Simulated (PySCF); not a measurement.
**PN (SMILES N#P): CCSD(T)/aug-cc-pVTZ**

Aim: the vertical singlet–triplet gap of PN at CCSD(T)/aug-cc-pVTZ, from 2 runs. The job is set up through a Python script.

The results are computed with PySCF 2.14.0.

4 further runs of the same task are left out: 4 set aside as unsound or not needed. Runs told in other sessions of the task aren't counted.

## 1. The system as given

The species is PN (2 atoms), meant as a singlet with charge 0. As SMILES, `N#P`. Geometry: the measured bond length.

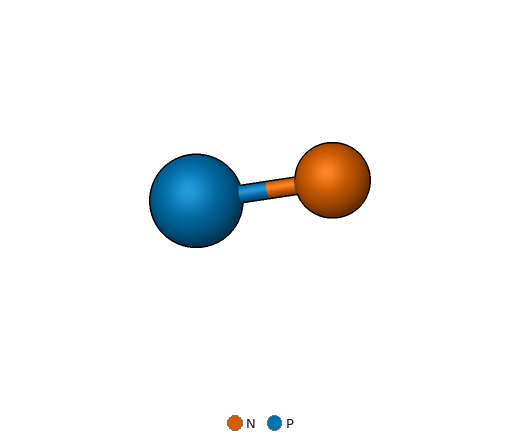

The structure, seen from a chosen angle (nitrogen orange, phosphorus blue).

## 2. A single-point energy at CCSD(T)/aug-cc-pVTZ

job.py reads:

```python
# phosphorous nitride
from pyscf import gto, cc

mol = gto.M(
    atom='''
N      0.000000     0.000000     0.000000
P      0.000000     0.000000     2.817328
''',
    charge=0,
    max_memory=1860,
    verbose=3,
    unit='bohr',
    basis='aug-cc-pvtz',
)

calc0 = mol.RHF()
calc0.conv_tol = 1e-10
calc0.kernel()
if not calc0.converged:
    calc0 = calc0.newton().run(calc0.mo_coeff, calc0.mo_occ)

mycc = cc.CCSD(calc0, frozen=6)
mycc.kernel()
e_t = mycc.ccsd_t()
e_final = mycc.e_tot + e_t
print('E = %.10f Eh' % e_final)
```

Command:

```
$ OMP_NUM_THREADS=1 python job.py
```

The program printed:

```text
converged SCF energy = -395.176887200961
E(CCSD) = -395.5293794505822  E_corr = -0.3524922496216626
CCSD(T) correction = -0.0240153723153841
E = -395.5533948229 Eh
```

Run time: 14 s. Hardware: 1 thread of Arm Neoverse V2, shared host; peak memory 0.49 GiB.

## 3. The triplet

run.py reads:

```python
from pyscf import gto, scf, cc

molecule = gto.Mole()
molecule.atom = 'N 0.000000 0.000000 0.000000; P 0.000000 0.000000 1.490866'
molecule.spin = 2
molecule.basis = 'aug-cc-pvtz'
molecule.verbose = 3
molecule.max_memory = 1860
molecule.build()

mf = scf.UHF(molecule)
mf.conv_tol = 1e-10
mf.kernel()
if not mf.converged:
    mf = mf.newton().run(mf.mo_coeff, mf.mo_occ)

mycc = cc.CCSD(mf, frozen=6)
mycc.kernel()
e_t = mycc.ccsd_t()
energy = mycc.e_tot + e_t
print('E(%s) = %.9f' % ('CCSD(T)', energy))
```

Command:

```
$ OMP_NUM_THREADS=1 python run.py
```

The program printed:

```text
WARN: HOMO -0.0440146960619111 >= LUMO -0.320925159408521

converged SCF energy = -395.071327371686  <S^2> = 2.3163907  2S+1 = 3.2039917
E(UCCSD) = -395.3799742601648  E_corr = -0.3086468884783215
UCCSD(T) correction = -0.0185376624005692
E(CCSD(T)) = -395.398511923
```

Wall time 67 s (1 thread of Arm Neoverse V2, shared host); peak memory 3.1 GiB.

## 4. Results

At CCSD(T)/aug-cc-pVTZ, 6 core orbitals frozen:

| quantity | value |
| --- | --- |
| singlet: total energy | -395.55339 Eh |
| singlet: dipole moment (Hartree–Fock density) | 3.24 D |
| singlet: HOMO energy (Hartree–Fock orbitals) | -12.08 eV |
| singlet: LUMO energy (Hartree–Fock orbitals) | 0.76 eV |
| singlet: HOMO–LUMO gap (Hartree–Fock orbitals) | 12.84 eV |
| singlet: correlation energy (6 core orbitals frozen) | -376.5 mEh |
| singlet: (T) correction | -24.02 mEh |
| singlet: T1 diagnostic | 0.020 |
| triplet: total energy | -395.39851 Eh |
| triplet: dipole moment (Hartree–Fock density) | 0.42 D |
| triplet: HOMO energy (Hartree–Fock orbitals) (highest over α and β) | -8.26 eV |
| triplet: LUMO energy (Hartree–Fock orbitals) (lowest over α and β) | -0.72 eV |
| triplet: correlation energy (6 core orbitals frozen) | -327.2 mEh |
| triplet: (T) correction | -18.54 mEh |
| triplet: ⟨S²⟩ of the reference determinant | 2.316 |
| triplet: T1 diagnostic | 0.069 |
| vertical energy of the triplet above the singlet | 4.215 eV |

What this shows: At this shape the triplet lies 4.21 eV (407 kJ/mol) above the singlet. The triples (singlet) make up 6.4 % of the correlation energy. ⟨S²⟩ (triplet) is 2.32 where a pure triplet has 2.00: the reference is spin-contaminated. The T1 diagnostic (triplet) of 0.069 is above the customary mark for such species, so a single reference may not serve. The triples (triplet) make up 5.7 % of the correlation energy.
